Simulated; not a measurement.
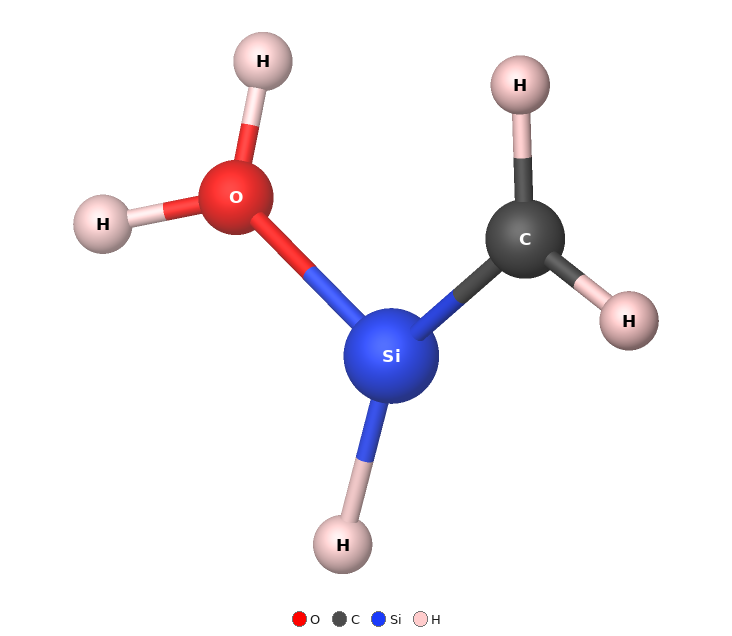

The picture comes from a calculation with the program.

Rendered structure (ball-and-stick style).

Charge +1, singlet.

Description:

The species is CH5OSi(+). This geometry has C1 symmetry. Coordination, clear cases only: 1 C trigonal planar; 1 Si trigonal planar.

Time and hardware: the run behind this (8 atoms in its input) took 19 s of wall time on 2 threads of AMD EPYC 9R45. The host was shared with other jobs. The program was a development build.
